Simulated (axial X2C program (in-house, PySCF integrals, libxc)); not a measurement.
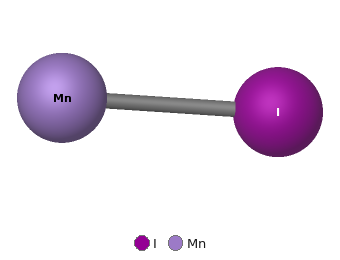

**Figure 1.** The molecule at the reference distance of 2.833 Å.

Run report: IMn⁻, relativistic diatomic calculation

System: IMn⁻, single determinant with Ω = 5/2.
Method: M06, two-component X2C with atomic mean-field Coulomb and Gaunt terms, I dyall-acv3z, Mn dyall-acv3z (cores contracted) (axial X2C program (in-house, PySCF integrals, libxc)).

**Input file**
```
{"zs": [53, 25], "q": -1, "bas": ["dyall-acv3z", "dyall-acv3z"], "levels": ["PBE0", "HF", "M06"], "cc": true, "r0": 2.52, "thr": -2.0, "nmax": 90, "npts": 10, "nst": 2, "ntry": 6}
```

The line is the task of a batch: nuclear charges, charge, bases, the levels to run, a first guess of the distance and further settings. This report covers M06 with spin-orbit coupling. The log is that of the reference distance 2.833 Å.

Hardware: 1 thread of Intel Xeon @ 2.80GHz (Skylake/Cascade Lake), 24 GiB of memory available, shared host.

Launched within a batch (the task file carries these settings):
```bash
python <driver script> task.json out
```

**Output**
```
two-component X2C + atomic mean field  M06
basis functions 264  fitting functions 1360  grid points 5804
iter        total energy     max residual
   1      -8271.210673420     2.24e-01
   2      -8271.218824331     4.29e-03
   3      -8271.218985923     2.98e-02
   4      -8271.219700293     2.90e-03
   5      -8271.219730008     3.68e-03
   6      -8271.219761674     3.61e-04
   7      -8271.219763571     6.02e-04
   8      -8271.219764669     6.29e-05
   9      -8271.219764782     6.96e-05
  10      -8271.219764814     2.55e-05
  11      -8271.219764820     3.69e-06
converged
one-electron -11850.24363921  Coulomb 3572.21908734  exact exchange -62.58467783  xc functional -173.47847826  nuclear repulsion 247.49728361  atomic mean-field constant -4.62934047
```

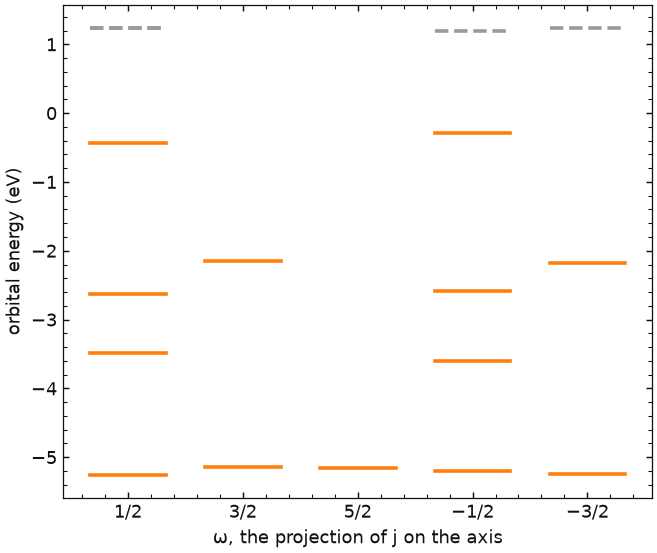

**Figure 2.** Orbital energies near the frontier at 2.83 Å, filled (solid) and empty (dashed). The highest filled spinor (−1/2; 60 % Mn s, 12 % Mn p) lies at −0.29 eV, the lowest empty one (−1/2; 87 % Mn p, 12 % Mn s) at 1.20 eV.

**Outcome**

```tsv
quantity	value
outcome	not converged in a step after the SCF shown
wall time	13 s
peak memory	1 GiB
```

**Diagnosis**

The SCF whose log is shown converged, but a later step did not. The run therefore gave no full result.
